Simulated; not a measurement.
Single-point calculation of RbGdS$_{2}$

The run: single-point calculation of RbGdS$_{2}$ (R-3m, 4 atoms in the cell). Method and program: DFT PBE+U, scalar-relativistic, plane waves, PAW, Ueff = 6 eV on Gd f, spin-polarised.

The structure was built on a prototype by a generator; it need not be a known phase.

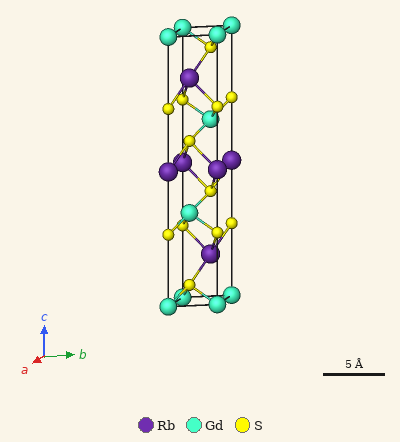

**Figure 1.** The structure (ball-and-stick view of the cell 3 times as large as that of the calculation, set on its symmetry axes, seen slightly off an axis). An atom can appear more than once, as a periodic image. Near neighbours in the periodic cell (some may lie outside the picture): Rb has 6 S at 3.30 Å; Gd has 6 S at 2.83 Å; S has 3 Gd at 2.83 Å and 3 Rb at 3.30 Å.

**Summary**

| quantity | value |
| --- | --- |
| outcome | converged |
| space group (tolerance 0.01 Å) | R-3m (166) |
| electrons treated | 39 |
| free energy | −14410.9362 eV |
| Fermi energy | 7.313 eV |
| gap on the k-point mesh | 2.04 eV |
| net moment of the cell | 7.00 μB |
| integrated absolute moment | 7.19 μB |
| pressure | −0.19 GPa |
| largest force (length of the vector) | 0.310 eV/Å |
| hardware | 8 threads of Intel Xeon (Granite Rapids), 32 GiB of memory available, shared host |
| wall time | 2.3 s (CPU time 14 s) |
| peak memory | 0.77 GiB |

The electronic state found may not be the lowest one. DFT+U on an f shell has many self-consistent states, and spin–orbit coupling is left out here.

**Input file**
```yaml
crystal:
  lattice:
    - [2.07763165, 1.19952119, 7.5425957]
    - [-2.07763165, 1.19952119, 7.5425957]
    - [0.0, -2.39904238, 7.5425957]
  atoms:
    - { symbol: Rb, position: [0.5, 0.5, 0.5] }
    - { symbol: Gd, position: [0.0, 0.0, 0.0], spin: 7.0 }
    - { symbol: S, position: [0.2667, 0.2667, 0.2667] }
    - { symbol: S, position: [0.7333, 0.7333, 0.7333] }
basis:
  ecutwfc: 420
kpoints:
  mp_grid: { grid: [6, 6, 6] }
hamiltonian:
  xc: pbe
  hubbard: { sites: [{ species: Gd, l: f, u_eff: 6.0 }] }
scf:
  occupations: { method: gaussian, width: 0.1 }
  lower_state_search: "off"
output:
  forces: true
  stress: true
  eigenvalues: true
  populations: true
  hubbard: { sites: [{ species: Gd, l: f }] }
magnetization:
  spin_polarized: true
```

Command:
```bash
dft run input.yaml --threads 8 --pin off --max-ram 14336MiB --backend cpu --events-out ev --progress --plain --runs-dir out
```

**Log**
```
basis.fft_grid_basis auto: the FFT boxes are laid along the combinations [[1, 0, -1], [0, 1, -1], [0, 0, 1]] of the cell's own vectors, 4.155, 4.155 and 7.915 Å long. The dense box has 30×30×54 points. Along the cell's own vectors, as sized, it would have 54×54×54, 3.24 times as many. Of the 12 symmetry operations that the crystal satisfies within crystal.symmetry.tolerance (time reversal apart; of a slab, those that keep its plane) the dense box along the cell's own vectors carries 12, and the one as laid loses 8 of those. basis.fft_grid_basis: typed keeps the cell's own vectors: state it where this run's energies or levels are differenced outside the engine with another run's, or held beside a run that keeps those vectors.
Rb: projections on atomic orbitals take those of the free atom [Ar 3d10] 4s2 4p6 5s1, of charge +0.00 (hamiltonian.pseudopotentials.projection_atoms); the dataset's partial waves leave at most 2.5e-6 of an orbital's norm unspanned inside its sphere
Gd: projections on atomic orbitals take those of the free atom [Kr 4d10] 4f7 5s2 5p6 5d1 6s2, of charge +0.00 (hamiltonian.pseudopotentials.projection_atoms); the dataset's partial waves leave at most 2.5e-4 of an orbital's norm unspanned inside its sphere
S: projections on atomic orbitals take those of the free atom [Ne] 3s2 3p4, of charge +0.00 (hamiltonian.pseudopotentials.projection_atoms); the dataset's partial waves leave at most 1.6e-7 of an orbital's norm unspanned inside its sphere
Engine: dft, x86_64-unknown-linux-gnu
Pseudopotentials: kind: paw
Pseudopotential: Rb, paw, valence charge 9, recommended cutoff 420 eV (normal), Rb.paw
Pseudopotential: Gd, paw, valence charge 18, recommended cutoff 420 eV (normal), Gd.paw
Pseudopotential: S, paw, valence charge 6, recommended cutoff 420 eV (normal), S.paw
Functional definition: PBE
  parameter kappa = 0.804
  parameter beta = 0.06672455060314922
  exchange = pbe_x(kappa = kappa, mu = beta*pi^2/3)
  correlation = pbe_c(beta = beta)
Crystal: 4 atoms, lattice volume = 112.784 Å³
Basis set: ecut = 420 eV, 2191 PW (Γ), FFT grids on a1−a3, a2−a3, a3, exchange–correlation on 60×60×108 points (8 copies of the dense FFT grid, shifted against one another)
Bands: 28, of which v1, the nominal top of the filled ones, is band 20 counted from 1 (19 counted from 0)
Symmetry: 12 space group operations
Space group: R-3m (ITA 166), of the structure as read, at distance tolerance 4.8e-5 Å
Magnetic group: BNS 166.97 (UNI 1327), of the structure as read, at distance tolerance 4.8e-5 Å
k-points: 32 of 216
Non-local potential: Rb, projectors of the file, l = 0: 3, l = 1: 2, l = 2: 2
Non-local potential: Gd, projectors of the file, l = 0: 3, l = 1: 2, l = 2: 2, l = 3: 3
Non-local potential: S, projectors of the file, l = 0: 2, l = 1: 2, l = 2: 2
PAW form: soft (Blöchl's): semilocal exchange-correlation on the pseudo side does not see the compensation charge
PAW one-centre angular grid: Rb, 110 points (default); XC on 64 Gauss nodes
PAW one-centre angular grid: Gd, 590 points (default); XC on 64 Gauss nodes
PAW one-centre angular grid: S, 110 points (default); XC on 64 Gauss nodes
Initial density: superposition of atomic densities (chi_scale 0.1, normalization cell, long waves kept (reshape's long-wave potential 0.07 eV rms))
Starting moments: Σ|m| = 7 μB on 1 of 4 sites
Initial wavefunctions: pseudopotential atomic-orbital guess
Functional: x = pbe(κ = 0.804, μ = 0.2195149727645171), c = pbe(β = 0.06672455060314922)
iter 1 solved again at ethr=1.93e-3 eV; its pass at ethr=3.10e-3 eV (dr2=7.51e-1 eV) is discarded
SCF iter   1: F=—  HF=-14407.704700 eV  |F-HF|=—  |Δ(HF+E_count)|=         —  Δρ=1.56e-1 (↑1.38e-1 ↓1.56e-1)  dr2=7.53e-1  dr2_m=2.23e1  M=7.000 μB ∫|m|=7.488 μB  β_m=1.00  ethr=1.93e-3  ⟨swp⟩=1.0  Hψ=10713  notcnv=0
preconditioner: auto → Resta (q_TF=auto, 2.286 Å⁻¹)  ε∞=4.3  [insulator: Δε(μ)=1.766 eV  Ē_g=10.918 eV  σ=0.100 eV  W_gap=1.00  n_scr=28 (ndim 8)  ℏωp=19.8 eV  f_vac=0.000  D(μ)=0.00/eV (n_scr^D=0)  ε∞_Penn≈4.3]
spin=Collinear: Resta preconditioning applied to the charge; magnetization (m = ρ↑ − ρ↓) channel mixes plain (no charge-response kernel on spin).
SCF iter   2: F=—  HF=-14403.710917 eV  |F-HF|=—  |Δ(HF+E_count)|=    3.99e0  Δρ=1.81e-2 (↑1.07e-2 ↓1.81e-2)  dr2=3.95e-1  dr2_m=1.14e-1  M=7.000 μB ∫|m|=7.294 μB  β_m=1.00  ethr=1.93e-3  ⟨swp⟩=2.8  Hψ=4279  notcnv=0  defer=15
SCF iter   3: F=—  HF=-14407.110988 eV  |F-HF|=—  |Δ(HF+E_count)|=    3.40e0  Δρ=2.85e-3 (↑2.58e-3 ↓2.85e-3)  dr2=2.93e-2  dr2_m=4.31e-4  M=7.000 μB ∫|m|=7.221 μB  β_m=0.30  ethr=1.01e-3  ⟨swp⟩=2.8  Hψ=3900  notcnv=0  defer=55
SCF iter   4: F=—  HF=-14409.173151 eV  |F-HF|=—  |Δ(HF+E_count)|=    2.06e0  Δρ=2.54e-3 (↑1.82e-3 ↓2.54e-3)  dr2=1.08e-2  dr2_m=2.23e-3  M=7.000 μB ∫|m|=7.214 μB  β_m=0.30  ethr=7.52e-5  ⟨swp⟩=2.6  Hψ=3710  notcnv=0  defer=67
SCF iter   5: F=—  HF=-14410.089898 eV  |F-HF|=—  |Δ(HF+E_count)|=   9.17e-1  Δρ=2.07e-3 (↑2.03e-3 ↓2.07e-3)  dr2=2.00e-3  dr2_m=3.59e-3  M=7.000 μB ∫|m|=7.209 μB  β_m=0.30  ethr=2.76e-5  ⟨swp⟩=2.5  Hψ=3824  notcnv=0  defer=74
SCF iter   6: F=—  HF=-14410.518255 eV  |F-HF|=—  |Δ(HF+E_count)|=   4.28e-1  Δρ=1.93e-3 (↑1.47e-3 ↓1.93e-3)  dr2=5.77e-4  dr2_m=2.89e-3  M=7.000 μB ∫|m|=7.204 μB  β_m=0.30  ethr=5.13e-6  ⟨swp⟩=2.0  Hψ=3402  notcnv=0  defer=73
SCF iter   7: F=—  HF=-14410.728085 eV  |F-HF|=—  |Δ(HF+E_count)|=   2.10e-1  Δρ=1.59e-3 (↑1.48e-3 ↓1.59e-3)  dr2=1.61e-4  dr2_m=2.39e-3  M=7.000 μB ∫|m|=7.201 μB  β_m=0.30  ethr=1.48e-6  ⟨swp⟩=2.1  Hψ=3316  notcnv=0  defer=74
Mixer restart at iter 7: flushing history
spin-set hold released at iteration 7 (site moments contracting): the magnetisation degrees of freedom join the quasi-Newton model from the next iteration; the mixer history was flushed
SCF iter   8: F=—  HF=-14410.831790 eV  |F-HF|=—  |Δ(HF+E_count)|=   1.04e-1  Δρ=1.39e-3 (↑1.19e-3 ↓1.39e-3)  dr2=1.30e-4  dr2_m=1.69e-3  M=7.000 μB ∫|m|=7.198 μB  β_m=0.65  ethr=4.13e-7  ⟨swp⟩=2.0  Hψ=3246  notcnv=0  defer=74
SCF iter   9: F=—  HF=-14410.936229 eV  |F-HF|=—  |Δ(HF+E_count)|=   1.04e-1  Δρ=6.29e-4 (↑6.29e-4 ↓1.98e-4)  dr2=2.14e-4  dr2_m=1.72e-4  M=7.000 μB ∫|m|=7.192 μB  β_m=0.65  ethr=3.32e-7  ⟨swp⟩=3.2  Hψ=4353  notcnv=0  defer=76
SCF iter  10: F=—  HF=-14410.936162 eV  |F-HF|=—  |Δ(HF+E_count)|=   6.76e-5  Δρ=1.63e-4 (↑1.13e-4 ↓1.63e-4)  dr2=1.08e-5  dr2_m=1.87e-5  M=7.000 μB ∫|m|=7.192 μB  β_m=0.67  ethr=3.32e-7  ⟨swp⟩=2.1  Hψ=3333  notcnv=0  defer=74
SCF iter  11: F=—  HF=-14410.936170 eV  |F-HF|=—  |Δ(HF+E_count)|=   8.53e-6  Δρ=7.44e-5 (↑7.44e-5 ↓4.69e-5)  dr2=2.10e-6  dr2_m=3.56e-6  M=7.000 μB ∫|m|=7.192 μB  β_m=0.80  ethr=2.76e-8  ⟨swp⟩=2.0  Hψ=3173  notcnv=0  defer=80
SCF iter  12: F=—  HF=-14410.936175 eV  |F-HF|=—  |Δ(HF+E_count)|=   4.60e-6  Δρ=1.94e-5 (↑1.94e-5 ↓1.32e-5)  dr2=3.10e-7  dr2_m=2.39e-7  M=7.000 μB ∫|m|=7.192 μB  β_m=0.90  ethr=5.37e-9  ⟨swp⟩=2.0  Hψ=2695  notcnv=0  defer=80
iter 13 met the thresholds in force, and the SCF goes on: an eigenvalue changes by 0.25 meV, over its tolerance of 0.06 meV (output.eigenvalues, Limitations)
SCF iter  13: F=-14410.936175 eV  HF=-14410.936175 eV  |F-HF|=8.19e-8  |Δ(HF+E_count)|=   6.86e-7  Δρ=3.15e-6 (↑3.15e-6 ↓3.08e-6)  dr2=6.01e-8  dr2_m=3.78e-9  M=7.000 μB ∫|m|=7.192 μB  β_m=0.95  ethr=2.56e-10  ⟨swp⟩=11.0  Hψ=8800  notcnv=0
SCF iter  14: F=-14410.936175 eV  HF=-14410.936175 eV  |F-HF|=2.74e-9  |Δ(HF+E_count)|=   1.08e-7  Δρ=4.57e-7 (↑4.52e-7 ↓4.57e-7)  dr2=1.61e-9  dr2_m=7.80e-12  M=7.000 μB ∫|m|=7.192 μB  ethr=1.54e-10  ⟨swp⟩=2.7  Hψ=6360  notcnv=0
SCF 1 converged in 14 iterations: F = -14410.936175 eV  dr2 = 1.61e-9
  greatest PAW one-centre occupation: 0.999 electrons in one spin orbital (limit 2), on the Gd atom at site 1 (counted from 0), in its partial waves of l = 0
```

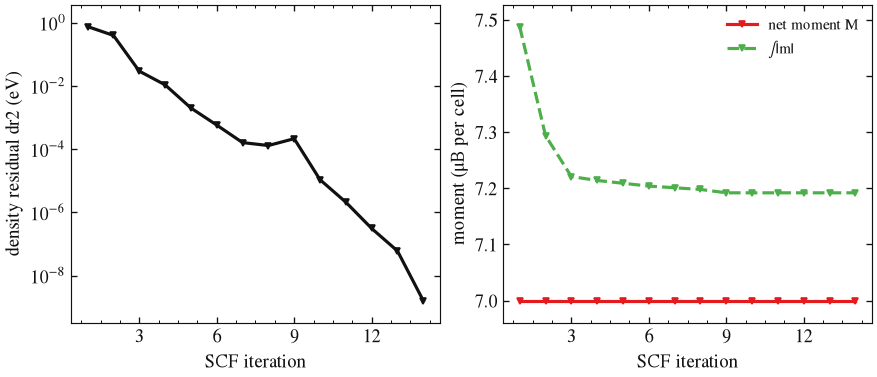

**Figure 2.** Convergence of the self-consistent field: density residual dr2 and magnetic moment against the SCF iteration. The residual falls almost steadily, with no more than small rises. The net moment stays at 7.0 μB per cell.

```
SCF converged after 14 iterations
an eigenvalue changed by more than its tolerance at an iteration that met the thresholds in force, so the SCF went on 1 time: the last check found none over its tolerance
Magnetization: 7.0000 μB (23.0000 up, 16.0000 down)
Absolute magnetization: 7.1921 μB (∫|ρ↑−ρ↓|, with the PAW one-centre terms)
Spin contamination: 0.0112 ħ² per cell (⟨S²⟩ above its minimum at these occupations)
Per-site moments (μB) at R_I (Å): [(-0.0017194384564031891, 1.3605614419105203), (6.993202442475437, 1.1688214459308286), (-0.03957649502607547, 1.1688214459308286), (-0.039576495026075825, 1.1688214459308286)]
Free energy (F): -14410.936175 eV
Harris-Foulkes:  -14410.936175 eV  (|F-HF|=2.74e-9)
Internal energy: -14410.936175 eV  (E = F + TS)
E sigma→0 (E₀):  -14410.936175 eV
Fermi energy:    7.313072 eV
--- Per-component energies (eV) ---
  E_band       = -182.037842
  E_kinetic    = 810.890246
  E_local      = -3609.192715  (includes V_loc(G=0)·N_el)
  E_nonlocal   = 515.552968
  E_hartree    = 1419.193314
  E_xc         = -561.014413
  E_vxc        = -568.409730  (∫ρ·V_xc dr)
  E_hubbard    = 0.106905  (on-site DFT+U / exact-exchange correction)
  E_vhub       = -20.879207  (the Hubbard potential's part of the band-sum identity)
  E_paw        = -10266.341773  (= ΣΔE_a)
  E_vpaw       = -148.385503  (= ΣTr[D̂ρ^β])
  E_aug_tail   = 0.000002  (compensation charges beyond the density's cutoff)
  E_ewald      = -2720.130710
  E_smearing   = -0.000000  (= −TS)
  E_closure    = -0.000000  (closes the sum)
  Σ components = -14410.936175   (vs F -14410.936175, Δ=0.00e0)
--- Forces (eV/Å), atoms counted from 1 ---
  atom   1  Rb     0.00000000     0.00000000     0.00000000
  atom   2  Gd    -0.00000000     0.00000000    -0.00000000
  atom   3  S      0.00000000    -0.00000000     0.30994657
  atom   4  S      0.00000000     0.00000000    -0.30994657
  max |Σ_I F_I| component: 3.29e-32 eV/Å
--- Stress (GPa, compression-positive) ---
       -0.568645       0.000000       0.000000
        0.000000      -0.568645      -0.000000
        0.000000       0.000000       0.565227
  P = ⅓ Tr σ = -0.1907 GPa (-1.907 kbar)
--- Band table (eV; the first three rows and the last of 64) ---
  k-point 0 ↑: bands = ["-38.0508", "-19.3482", "-15.4507", "-15.2987", "-15.2987", "-4.8910", "-4.6630", "-3.3239", "-3.3239", "-2.9440", "-0.7543", "-0.7543", "-0.7525", "-0.7320", "-0.7320", "-0.6915", "-0.6817", "3.5251", "4.6007", "4.6007", "6.1509", "6.2944", "6.2944", "9.4009", "9.4009", "9.6482", "9.8235", "11.4639"]
  k-point 1 ↑: bands = ["-38.0492", "-19.3388", "-15.4405", "-15.3432", "-15.3079", "-4.7913", "-4.6089", "-3.3943", "-3.3525", "-3.0361", "-0.7484", "-0.7482", "-0.7450", "-0.7383", "-0.7327", "-0.7015", "-0.6933", "3.8091", "4.4882", "4.7059", "5.3770", "6.0051", "6.0995", "9.2141", "9.8909", "10.0482", "10.5688", "11.3595"]
  k-point 2 ↑: bands = ["-38.0461", "-19.3199", "-15.4340", "-15.4160", "-15.3261", "-4.6903", "-4.4296", "-3.4895", "-3.4087", "-3.2082", "-0.7511", "-0.7425", "-0.7395", "-0.7332", "-0.7209", "-0.7182", "-0.7002", "3.8934", "4.3118", "4.8282", "4.8567", "5.6422", "5.7535", "8.8641", "10.6548", "10.6601", "11.0545", "11.7547"]
  k-point 31 ↓: bands = ["-34.9588", "-19.3496", "-13.2461", "-13.0392", "-13.0392", "-5.1560", "-4.1799", "-3.3249", "-3.3249", "-3.1188", "4.0662", "4.7825", "4.7825", "5.2072", "6.0105", "6.0105", "10.1644", "10.1644", "10.2367", "10.2910", "10.5227", "10.5227", "10.5587", "10.6198", "10.6628", "10.6628", "11.2235", "11.7447"]
Occupation matrices written to [file]
--- Löwdin populations: 4 sites ---
  site symbol       q [e]    m [muB]
     0     Rb      8.2442    -0.0018
     1     Gd     17.2914     7.0911
     2      S      6.6712    -0.0478
     3      S      6.6712    -0.0478
  spilling = 0.003129 (of n_electrons = 39.000000)
--- Occupation matrices: 1 shell (run DFT+U table (all-electron-ortho-atomic); ε = 1.17e-4) ---
  Gd1 f_4F: site group D3d (-3m)
  Gd1 f_4F up     Tr n = 6.9976  λ = 0.999 0.999 1.000 1.000 1.000 1.000 1.000  [2× z(x2-y2) 0.41 (T1u 1.00) Eu(1.00) | y(3x2-y2) 0.61 (T1u 1.00) A2u(1.00) | 4× x(x2-3y2) 0.25 (T2u 0.75) Eu(0.50)]
  Gd1 f_4F dn     Tr n = 0.0334  λ = 0.000 0.002 0.002 0.003 0.008 0.008 0.011  [z3 0.60 (A2u 1.00) A2u(1.00) | 2× xz2 0.44 (T2u 1.00) Eu(1.00) | x(x2-3y2) 1.00 (T2u 1.00) A1u(1.00) | 2× z(x2-y2) 0.44 (T1u 1.00) Eu(1.00) | y(3x2-y2) 0.60 (T1u 1.00) A2u(1.00)]
  Tr n, λ and their labels are of the run-group-symmetrised matrices; stabiliser: 12 of 24 elements of G0×{1,Θ} (closed), max defect 5.3e-15 at τ = 2.5e-5
```

**File populations.tsv**
```
# site	symbol	l	j	q_up	q_dn
# orbitals = lowdin
# n_electrons = 39.000000
# spilling = 0.003129
# projection_atom_Rb: [Ar 3d10] 4s2 4p6 5s1
# projection_atom_Gd: [Kr 4d10] 4f7 5s2 5p6 5d1 6s2
# projection_atom_S: [Ne] 3s2 3p4
0	Rb	0_4S	-	0.983725	0.983613
0	Rb	0_5S	-	0.148573	0.150312
0	Rb	1_4P	-	2.988891	2.989102
1	Gd	0_5S	-	0.989427	0.991383
1	Gd	0_6S	-	0.240531	0.225538
1	Gd	1_5P	-	2.996184	2.994643
1	Gd	2_5D	-	0.967149	0.848079
1	Gd	3_4F	-	6.997957	0.040544
2	S	0_3S	-	0.864185	0.864845
2	S	1_3P	-	2.447480	2.494641
3	S	0_3S	-	0.864185	0.864845
3	S	1_3P	-	2.447480	2.494641
```

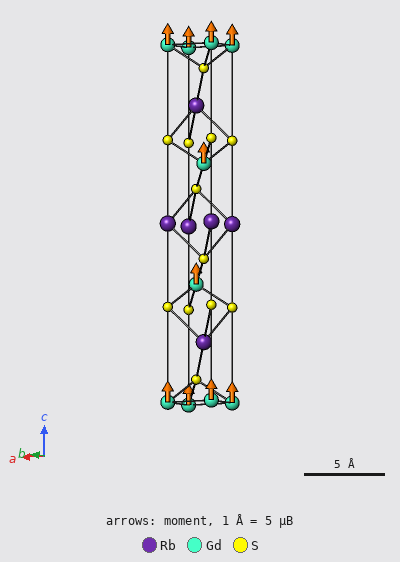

**Figure 3.** Magnetic moments of the sites as orange arrows (ball-and-stick view of the cell 3 times as large as that of the calculation, set on its symmetry axes, seen at an oblique angle); small moments hardly show. The run is collinear, so the axis drawn is arbitrary. Site moments: Gd2 (6.99 μB). They are counted near the atoms and needn't add up to the moment of the cell. Atoms are counted from 1 in the order of the input.

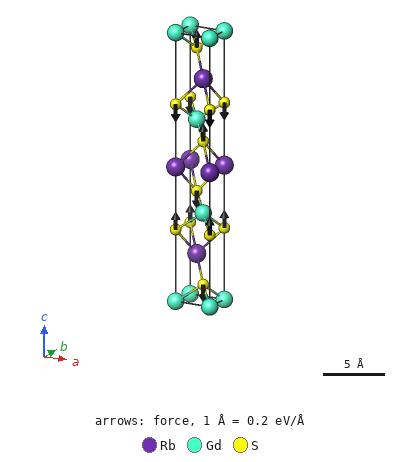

**Figure 4.** Forces on the atoms as black arrows (ball-and-stick view of the cell 3 times as large as that of the calculation, set on its symmetry axes, seen slightly off an axis). The largest act on S3, S4 (0.31 eV/Å). Atoms are counted from 1 in the order of the input and aren't labelled in the picture. The geometry is not a stationary point of this energy.
